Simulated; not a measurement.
# 2H-NbOSe under Ta2NF2 MXene, AA: dipole of the cell against applied field, fitted and tested on a withheld row

System: 2H-NbOSe under Ta2NF2 MXene, AA, 1 Se, 1 Nb, 1 O, 2 F, 2 Ta and 1 N in the cell. Cell as run: a = 3.244, b = 3.244, c = 28.422 Å, angles 90.0, 90.0, 120.0°, 8 atoms. From the study “Stack of 2H-NbOSe under Ta2NF2 MXene, unshifted in a perpendicular field”.

Method: plane-wave DFT, PBE-D4, built-in PAW; response to a field along the normal, atoms held. The program's warnings: xc potential rough in thin density. There is no gap over 0.03 eV, with or without the field. For an open d or f shell that can be the fault of a semilocal functional without a Hubbard term. Spin-orbit coupling is left out, which matters for the bands of elements this heavy.

Computed values, one withheld:

| applied field (V/Å) | dipole of the cell (e·Å) |
| --- | --- |
| -0.05 | 0.0554 |
| 0 | 0.0851 |
| 0.05 | 0.1148 |
| 0.1 | ? |
| 0.2 | 0.2038 |
| 0.3 | 0.2631 |

Q: Fit the rows given and predict the dipole of the cell at applied field = 0.1 V/Å.

**Law.** In a weak field the induced dipole is proportional to the field, so the points should lie on a straight line whose intercept is the permanent dipole. In symbols, p = c0 + c1 F, with dipole of the cell in e·Å.

**Fit.** Least squares on 5 rows: the means are 0.1 for F and 0.14444 for the value; the sums about the means are Sxx = 0.085 and Sxy = 0.05044. So c1 = Sxy/Sxx = 0.593412 and c0 = 0.14444 − c1 × 0.1 = 0.085099.

| applied field (V/Å) | computed | fit | computed − fit |
| --- | --- | --- | --- |
| -0.05 | 0.0554 | 0.05543 | -0.00003 |
| 0 | 0.0851 | 0.08510 | 0.00000 |
| 0.05 | 0.1148 | 0.11477 | 0.00003 |
| 0.2 | 0.2038 | 0.20378 | 0.00002 |
| 0.3 | 0.2631 | 0.26312 | -0.00002 |

The slope, 0.593 e Å²/V, is the response of the cell; times 14.40 eV Å it is a polarisability volume α of 8.54 Å³. Over the cell's area of 9.111 Å², 4πα/A = 11.8 Å, which in a slab model is d (1 − 1/ε).

**Prediction.** At applied field = 0.1 V/Å the law predicts 0.14444 e·Å. The computed value is 0.1444 e·Å, within one unit of its last digit of the prediction. The row lies between fitted rows, so this is an interpolation. The miss is of the size of the rounding of the printed values.

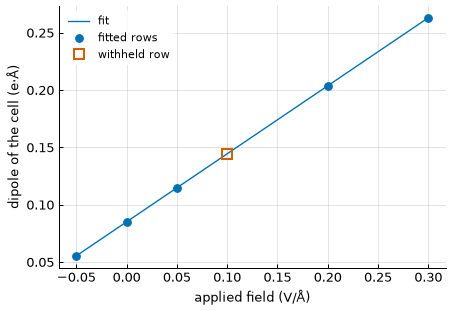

The rows, the fitted law and the withheld row.

Measured cost of this study's runs, whether or not they are used above (PBE-D4, spin-polarised, Ta2NbSeNOF2, 8 atoms, k-mesh 18×18×1, cutoff 420 eV), all on 4 threads of Arm Neoverse V1, shared host:

| run | runs | wall time |
| --- | --- | --- |
| SCF, bands and DOS | 2 | 85 to 86 s each |
| SCF and bands | 4 | 60 to 62 s each |

[Hosts, paths, dates, database ids (printed as entryN), source tags and the programs' standing remarks are cut or masked in the printed files.]

[Maps of the electrostatic potential energy from the program leave out the sawtooth potential of an applied field or a dipole correction, so their vacuum need not be flat; planar profiles and work functions include it.]
